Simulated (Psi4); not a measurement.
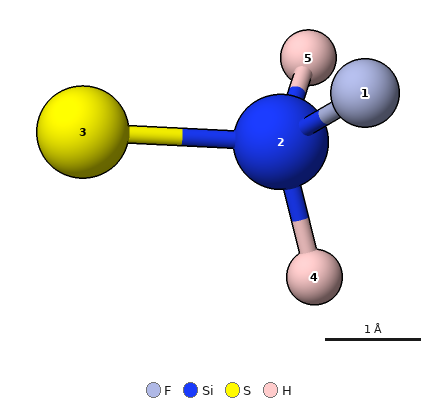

*The structure (ball-and-stick view, seen at a tilt; atoms are numbered from 1 in the order of the input).*

# Run report: SiH2SF, frequency calculation

System: SiH2SF, multiplicity 2, SMILES F[SiH2][S].
Method: wB97X-D/def2-SVP, UKS (Psi4 1.11).

The geometry was optimised with wB97X-D/def2-SVP.

**The input (run.py)**
```python
import numpy as np
from ase.calculators.psi4 import Psi4
from ase.io import read
from ase.vibrations import Vibrations

mol = read('fh2ssi.xyz')
calc = Psi4(atoms=mol, method='wb97x-d', basis='def2-SVP', memory='1600MB', num_threads=1, charge=0, multiplicity=2, label='psi4-calc', reference='uks')
mol.calc = calc

vib = Vibrations(mol, delta=0.005)
vib.run()
vib.summary()
```

**File fh2ssi.xyz**
```
5
FH2SSi
F     -0.330721    -0.031541     1.603104
Si     0.082165    -0.065513     0.034235
S     -1.134224     1.144275    -1.196997
H     -0.058349    -1.469711    -0.426041
H      1.461924     0.468138    -0.084648
```

Run on 1 thread of Intel Xeon (Granite Rapids), 64 GiB of memory available, shared host.

Run as:
```bash
python run.py
```

**Output**
```
gradient() will perform analytic gradient computation.

   => Loading Basis Set <=

    Name: DEF2-SVP
    Role: ORBITAL
    Keyword: BASIS

   => WB97X-D: Empirical Dispersion <=

    Chai and Head-Gordon Dispersion Correction

        s6 =       1.000000

         ---------------------------------------------------------
                                   SCF
                              UKS Reference
                        1 Threads,   1525 MiB Core
         ---------------------------------------------------------

  ==> Geometry <==

    Molecular point group: c1
    Full point group: C1

    Geometry (in Angstrom), charge = 0, multiplicity = 2:

       Center              X                  Y                   Z               Mass
    ------------   -----------------  -----------------  -----------------  -----------------
         F            0.148922228741    -0.440904901145     1.694082700078    18.998403162730
         SI           0.561808228741    -0.474876901145     0.125213700078    27.976926534650
         S           -0.654580771259     0.734911098855    -1.106018299922    31.972071174400
         H            0.421294228741    -1.879074901145    -0.335062299922     1.007825032230
         H            1.941567228741     0.058774098855     0.011330700078     1.007825032230

  Running in c1 symmetry.

  Rotational constants: A =      0.72033  B =      0.12804  C =      0.11327 [cm^-1]
  Rotational constants: A =  21595.05596  B =   3838.45582  C =   3395.66475 [MHz]
  Nuclear repulsion =  141.283455009474096

  Charge       = 0
  Multiplicity = 2
  Electrons    = 41
  Nalpha       = 21
  Nbeta        = 20

  ==> Algorithm <==

  SCF Algorithm Type is DF.
  DIIS enabled.
  MOM disabled.
  Fractional occupation disabled.
  Guess Type is SAD.
  Energy threshold   = 1.00e-08
  Density threshold  = 1.00e-08
  Integral threshold = 1.00e-12

  ==> Primary Basis <==

  Basis Set: DEF2-SVP
    Blend: DEF2-SVP
    Number of shells: 28
    Number of basis functions: 60
    Number of Cartesian functions: 63
    Spherical Harmonics?: true
    Max angular momentum: 2

  ==> DFT Potential <==

   => LibXC <=

    Version 7.1.2

   => Composite Functional: WB97X-D <=

    wB97X-D Hyb-GGA Exchange-Correlation Functional

    Deriv               =              1
    GGA                 =           TRUE
    Meta                =          FALSE

    Exchange Hybrid     =           TRUE
    MP2 Hybrid          =          FALSE

   => Exchange-Correlation Functionals <=

    1.0000   wB97X-D range-separated functional

   => Exact (HF) Exchange <=

    0.7780            HF,LR [omega = 0.2000]
    0.2220               HF

   => LibXC Density Thresholds  <==

    XC_HYB_GGA_XC_WB97X_D:  1.00E-14

   => Molecular Quadrature <=

    Radial Scheme          =       TREUTLER
    Pruning Scheme         =           NONE
    Nuclear Scheme         =       TREUTLER

    Blocking Scheme        =         OCTREE
    BS radius alpha        =              1
    Pruning alpha          =              1
    Radial Points          =             75
    Spherical Points       =            302
    Total Points           =         107949
    Total Blocks           =            886
    Max Points             =            256
    Max Functions          =             59
    Weights Tolerance      =       1.00E-15

   => Loading Basis Set <=

    Name: (DEF2-SVP AUX)
    Role: JKFIT
    Keyword: DF_BASIS_SCF

  ==> Integral Setup <==

  DFHelper Memory: AOs need 0.031 GiB; user supplied 0.964 GiB.
  SCF_SUBTYPE=INCORE selected. In-core MEM_DF algorithm will be used.
  Using in-core AOs.

  ==> MemDFJK: Density-Fitted J/K Matrices <==

    J tasked:                   Yes
    K tasked:                   Yes
    wK tasked:                  Yes
    Omega:                2.000E-01
    Memory [MiB]:               987
    Algorithm:                 Core
    Schwarz Cutoff:           1E-12
    Mask sparsity (%):       1.7222
    Fitting Condition:        1E-10

   => Auxiliary Basis Set <=

  Basis Set: (DEF2-SVP AUX)
    Blend: DEF2-UNIVERSAL-JKFIT
    Number of shells: 113
    Number of basis functions: 369
    Number of Cartesian functions: 443
    Spherical Harmonics?: true
    Max angular momentum: 4

  Cached 100.0% of DFT collocation blocks in 0.154 [GiB].

  Minimum eigenvalue in the overlap matrix is 1.4745538955E-02.
  Reciprocal condition number of the overlap matrix is 3.8216276157E-03.
    Using symmetric orthogonalization.

  ==> Pre-Iterations <==

  SCF Guess: Superposition of Atomic Densities via on-the-fly atomic UHF (no occupation information).

   -------------------------
    Irrep   Nso     Nmo
   -------------------------
     A         60      60
   -------------------------
    Total      60      60
   -------------------------

  ==> Iterations <==

                           Total Energy        Delta E     RMS |[F,P]|

   @DF-UKS iter SAD:  -787.82768805460194   -7.87828e+02   0.00000e+00
   @DF-UKS iter   1:  -788.37432654368899   -5.46638e-01   6.21343e-03 DIIS/ADIIS
   @DF-UKS iter   2:  -788.37382339136775    5.03152e-04   7.09813e-03 DIIS/ADIIS
   @DF-UKS iter   3:  -788.43159479001588   -5.77714e-02   5.55093e-04 DIIS/ADIIS
   @DF-UKS iter   4:  -788.43273248420019   -1.13769e-03   2.13723e-04 DIIS/ADIIS
   @DF-UKS iter   5:  -788.43310448484544   -3.72001e-04   7.57050e-05 DIIS
   @DF-UKS iter   6:  -788.43317277044935   -6.82856e-05   2.98309e-05 DIIS
   @DF-UKS iter   7:  -788.43318417621686   -1.14058e-05   9.03360e-06 DIIS
   @DF-UKS iter   8:  -788.43318488812577   -7.11909e-07   2.94067e-06 DIIS
   @DF-UKS iter   9:  -788.43318498731628   -9.91905e-08   1.17430e-06 DIIS
   @DF-UKS iter  10:  -788.43318502399882   -3.66825e-08   9.76956e-07 DIIS
   @DF-UKS iter  11:  -788.43318506041010   -3.64113e-08   9.10977e-07 DIIS
   @DF-UKS iter  12:  -788.43318514714360   -8.67335e-08   7.74990e-07 DIIS
   @DF-UKS iter  13:  -788.43318531637249   -1.69229e-07   4.32121e-07 DIIS
   @DF-UKS iter  14:  -788.43318535339995   -3.70275e-08   2.74210e-07 DIIS
   @DF-UKS iter  15:  -788.43318536281777   -9.41782e-09   1.48130e-07 DIIS
   @DF-UKS iter  16:  -788.43318536452762   -1.70985e-09   4.50150e-08 DIIS
   @DF-UKS iter  17:  -788.43318536459094   -6.33236e-11   1.33880e-08 DIIS
   @DF-UKS iter  18:  -788.43318536459356   -2.61480e-12   4.37969e-09 DIIS
  Energy and wave function converged.

  ==> Post-Iterations <==

   Electrons on quadrature grid:
      Nalpha   =   20.9999765117 ; deviation = -2.349e-05
      Nbeta    =   19.9999760986 ; deviation = -2.390e-05
      Ntotal   =   40.9999526103 ; deviation = -4.739e-05

   @Spin Contamination Metric:   2.910454821E-03
   @S^2 Expected:                7.500000000E-01
   @S^2 Observed:                7.529104548E-01
   @S   Expected:                5.000000000E-01
   @S   Observed:                5.000000000E-01

    Orbital Energies [Eh]
    ---------------------

    Alpha Occupied:

       1A    -89.038307     2A    -66.333152     3A    -24.805586
       4A     -8.090463     5A     -6.051458     6A     -6.039527
       7A     -6.034103     8A     -5.462589     9A     -3.812132
      10A     -3.810574    11A     -3.808443    12A     -1.265007
      13A     -0.836776    14A     -0.646363    15A     -0.546327
      16A     -0.541952    17A     -0.527385    18A     -0.459755
      19A     -0.427942    20A     -0.395763    21A     -0.369673

    Alpha Virtual:

      22A      0.091898    23A      0.111559    24A      0.137633
      25A      0.153363    26A      0.250338    27A      0.368810
      28A      0.374893    29A      0.459191    30A      0.467938
      31A      0.508042    32A      0.536856    33A      0.577219
      34A      0.586344    35A      0.667775    36A      0.705365
      37A      0.708945    38A      0.731906    39A      0.760307
      40A      0.872134    41A      0.874987    42A      0.931115
      43A      0.952941    44A      0.965866    45A      1.228182
      46A      1.332706    47A      1.335749    48A      1.359613
      49A      1.562403    50A      1.621424    51A      1.668487
      52A      1.740849    53A      1.844503    54A      2.100272
      55A      2.254206    56A      3.161089    57A      3.164871
      58A      3.234184    59A      3.242795    60A      3.596680

    Beta Occupied:

       1A    -89.033332     2A    -66.333314     3A    -24.805719
       4A     -8.085427     5A     -6.036050     6A     -6.034849
       7A     -6.030485     8A     -5.462772     9A     -3.812313
      10A     -3.810831    11A     -3.808652    12A     -1.265308
      13A     -0.796851    14A     -0.639364    15A     -0.544524
      16A     -0.539761    17A     -0.524684    18A     -0.445016
      19A     -0.417267    20A     -0.356239

    Beta Virtual:

      21A     -0.116926    22A      0.092594    23A      0.117034
      24A      0.140678    25A      0.163605    26A      0.251176
      27A      0.375262    28A      0.379114    29A      0.460129
      30A      0.476746    31A      0.513641    32A      0.540526
      33A      0.577310    34A      0.587666    35A      0.677620
      36A      0.753126    37A      0.754241    38A      0.775532
      39A      0.776395    40A      0.881642    41A      0.904530
      42A      0.938060    43A      0.958948    44A      0.970854
      45A      1.240034    46A      1.332802    47A      1.336566
      48A      1.360330    49A      1.566684    50A      1.624472
      51A      1.672680    52A      1.744285    53A      1.845967
      54A      2.103495    55A      2.257338    56A      3.160892
      57A      3.164698    58A      3.234003    59A      3.242631
      60A      3.596479

    Final Occupation by Irrep:
              A
    DOCC [    20 ]
    SOCC [     1 ]
    NA   [    21 ]
    NB   [    20 ]

  @DF-UKS Final Energy:  -788.43318536459356

   => Energetics <=

    Nuclear Repulsion Energy =            141.2834550094740962
    One-Electron Energy =               -1372.6099750588632560
    Two-Electron Energy =                 484.7314918236838821
    DFT Exchange-Correlation Energy =     -41.8370984427145061
    Empirical Dispersion Energy =          -0.0010586961736386
    VV10 Nonlocal Energy =                  0.0000000000000000
    Total Energy =                       -788.4331853645935553

  UHF NO Occupations:
  HONO-2 :   19  A 1.9998070
  HONO-1 :   20  A 1.9989937
  HONO-0 :   21  A 1.0000000
  LUNO+0 :   22  A 0.0010063
  LUNO+1 :   23  A 0.0001930
  LUNO+2 :   24  A 0.0001404
  LUNO+3 :   25  A 0.0000960

Computation Completed

Properties will be evaluated at   0.000000,   0.000000,   0.000000 [a0]

Properties computed using the SCF density matrix

 Multipole Moments:

 ------------------------------------------------------------------------------------
     Multipole            Electronic (a.u.)      Nuclear  (a.u.)        Total (a.u.)
 ------------------------------------------------------------------------------------

 L = 1.  Multiply by 2.5417464519 to convert [e a0] to [Debye]
 Dipole X            :         -1.7073974            2.0695985            0.3622011
 Dipole Y            :          1.0461414           -1.2815063           -0.2353649
 Dipole Z            :          1.6063182           -1.9280654           -0.3217472
 Magnitude           :                                                    0.5386164

 ------------------------------------------------------------------------------------

	total time  =          4 seconds =       0.07 minutes

         ------------------------------------------------------------
                                   SCF GRAD
         ------------------------------------------------------------

  ==> Geometry <==

    Molecular point group: c1
    Full point group: C1

    Geometry (in Angstrom), charge = 0, multiplicity = 2:

       Center              X                  Y                   Z               Mass
    ------------   -----------------  -----------------  -----------------  -----------------
         F            0.148922228741    -0.440904901145     1.694082700078    18.998403162730
         SI           0.561808228741    -0.474876901145     0.125213700078    27.976926534650
         S           -0.654580771259     0.734911098855    -1.106018299922    31.972071174400
         H            0.421294228741    -1.879074901145    -0.335062299922     1.007825032230
         H            1.941567228741     0.058774098855     0.011330700078     1.007825032230

  Nuclear repulsion =  141.283455009474096

  ==> Basis Set <==

  Basis Set: DEF2-SVP
    Blend: DEF2-SVP
    Number of shells: 28
    Number of basis functions: 60
    Number of Cartesian functions: 63
    Spherical Harmonics?: true
    Max angular momentum: 2

  ==> DFJKGrad: Density-Fitted SCF Gradients <==

    Gradient:                    1
    J tasked:                  Yes
    K tasked:                  Yes
    wK tasked:                 Yes
    Omega:               2.000E-01
    Integrals threads:           1
    Memory [MiB]:             1144
    Schwarz Cutoff:          1E-12
    Fitting Condition:       1E-10

   => Auxiliary Basis Set <=

  Basis Set: (DEF2-SVP AUX)
    Blend: DEF2-UNIVERSAL-JKFIT
    Number of shells: 113
    Number of basis functions: 369
    Number of Cartesian functions: 443
    Spherical Harmonics?: true
    Max angular momentum: 4

  ==> DFT Potential <==

   => LibXC <=

    Version 7.1.2

   => Composite Functional: WB97X-D <=

    wB97X-D Hyb-GGA Exchange-Correlation Functional

    Deriv               =              1
    GGA                 =           TRUE
    Meta                =          FALSE

    Exchange Hybrid     =           TRUE
    MP2 Hybrid          =          FALSE

   => Exchange-Correlation Functionals <=

    1.0000   wB97X-D range-separated functional

   => Exact (HF) Exchange <=

    0.7780            HF,LR [omega = 0.2000]
    0.2220               HF

   => LibXC Density Thresholds  <==

    XC_HYB_GGA_XC_WB97X_D:  1.00E-14

   => Molecular Quadrature <=

    Radial Scheme          =       TREUTLER
    Pruning Scheme         =           NONE
    Nuclear Scheme         =       TREUTLER

    Blocking Scheme        =         OCTREE
    BS radius alpha        =              1
    Pruning alpha          =              1
    Radial Points          =             75
    Spherical Points       =            302
    Total Points           =         107949
    Total Blocks           =            886
    Max Points             =            256
    Max Functions          =             59
    Weights Tolerance      =       1.00E-15

  -Total Gradient:
     Atom            X                  Y                   Z
    ------   -----------------  -----------------  -----------------
       1        0.000124418825    -0.000258180221    -0.000079383087
       2        0.000350091275    -0.000059522666     0.000155151213
       3        0.000444395657    -0.000012692368    -0.000089218490
       4       -0.000420908884    -0.000234410143     0.000081054253
       5       -0.000439201593     0.000541104132    -0.000185317107

	total time  =          0 seconds =       0.00 minutes
```

**Standard output**
```
---------------------
  #    meV     cm^-1
---------------------
  0    2.5i     20.4i
  1    1.8i     14.3i
  2    0.7i      5.7i
  3    0.5i      4.1i
  4    0.4i      3.4i
  5    2.0      16.2
  6   29.4     237.0
  7   52.1     420.0
  8   64.8     522.7
  9   87.8     708.0
 10  108.3     873.6
 11  111.4     898.8
 12  117.2     944.9
 13  282.1    2275.6
 14  283.1    2283.3
---------------------
Zero-point energy: 0.569 eV
```

**Key numbers**

| quantity | value |
| --- | --- |
| outcome | converged |
| total energy | −788.433183 hartree |
| dispersion energy | −0.001059 hartree |
| basis functions | 60 |
| ⟨S²⟩ | 0.753 |
| dipole moment | 1.37 D |
| wall time | 2.5 min |
| peak memory | 0.86 GiB |
